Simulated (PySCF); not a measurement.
# C4H5F: the cost of one run

Computed with PySCF 2.14.0, with density-fitted response routines of our own, on a single molecule in the gas phase. Atoms count from 0, in the outputs and in this text.

### Step 1. The starting structure

10 atoms, charge 0, multiplicity 1; geometry from: GFN2-xTB. The atoms were then displaced at random by about 0.01 Å, so the start is not that level's minimum.

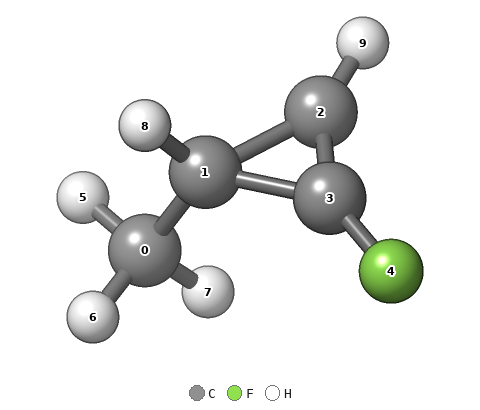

As it starts; carbon grey, fluorine green, hydrogen white, atoms numbered.

### Step 2. Optimising the geometry at PBE0-D3(BJ)/def2-SVP

What the job is given:

```
{"job": {"xc": "PBE0", "basis": "def2-SVP", "d3": "d3bj", "grid": 1, "shake": 0.01, "kind": "geom"}, "charge": 0, "multiplicity": 1}
C     -1.254660    -0.021740    -0.204650
C      0.039090     0.034460     0.528370
C      1.258630     0.677810    -0.110580
C      1.288190    -0.610400    -0.031800
F      1.839480    -1.777570    -0.273510
H     -1.857930     0.905180     0.002910
H     -1.850820    -0.862900     0.099240
H     -1.093850    -0.047880    -1.287160
H     -0.069120     0.098740     1.631030
H      1.751430     1.583360    -0.374920
```

The run is started by

```bash
> OMP_NUM_THREADS=1 python probes_run.py task.json out
```

The driver reads the jobs from task.json and runs them one after another.

Q: Estimate the wall time and peak memory of this first job on 1 thread of Arm Neoverse V2, shared host.

About 19 s, with a peak of 0.4 GiB.
